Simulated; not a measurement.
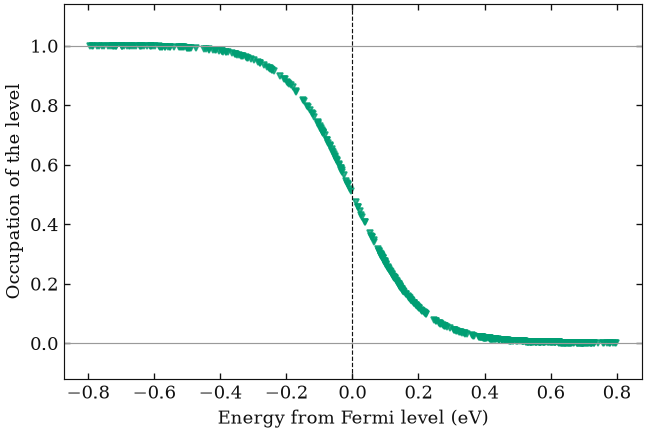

Occupations of the one-electron levels of the k mesh against their energy, from a run on TbSiPOs₂ (defect cell), 5 atoms in the cell, with the program.

Q: Name the smearing function and its width.

A: Fermi-Dirac smearing with a width of 0.1 eV. The occupations stay between 0 and 1 and have long exponential tails; the slope at the Fermi level is 1/(4 × width).

Run time: the run behind this (5 atoms in its input) took 2.2 min (wall time) on one thread of Arm Neoverse V2. The host was shared, and the program was a development build.
